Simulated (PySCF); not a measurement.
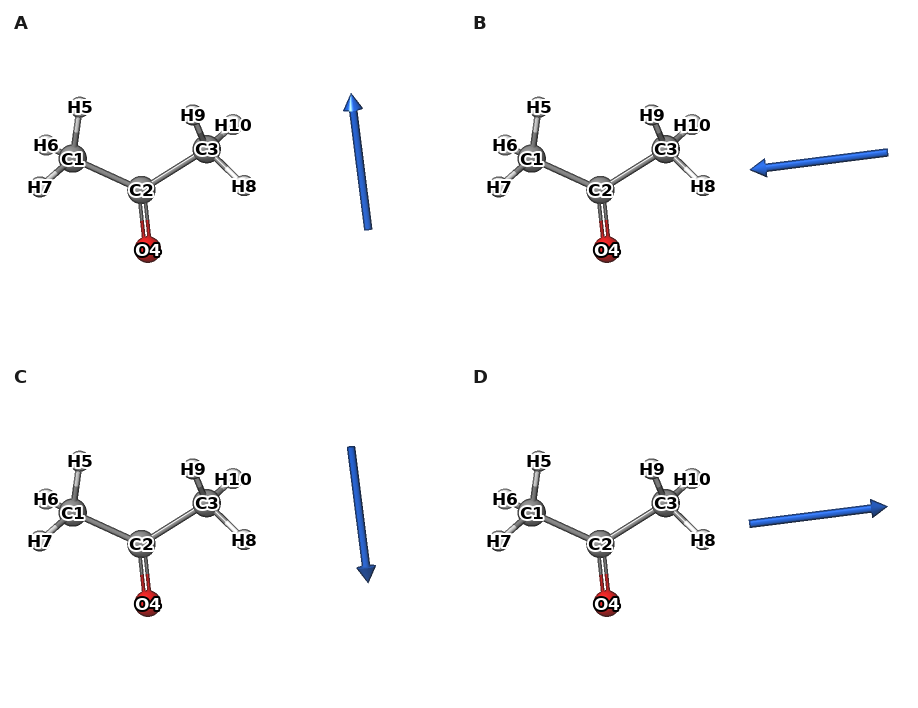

The same molecule four times, each with an arrow. Geometry: a frame of a GFN2-xTB molecular-dynamics simulation, not a minimum. Level of theory: PBE0/def2-SVPD, gas phase (PySCF 2.14.0).

Which arrow points along the dipole moment, from the negative to the positive end?

A. The dipole moment is 2.89 D; it points from the side of O4 to the side of H5 (the outermost atoms at the two ends).

The TDDFT PBE0/def2-SVPD run behind this (10 atoms in its input) took 12 s of wall time on one thread of Arm Neoverse N1, with a peak memory of 0.56 GiB. The host was shared with other jobs, which can slow a run.
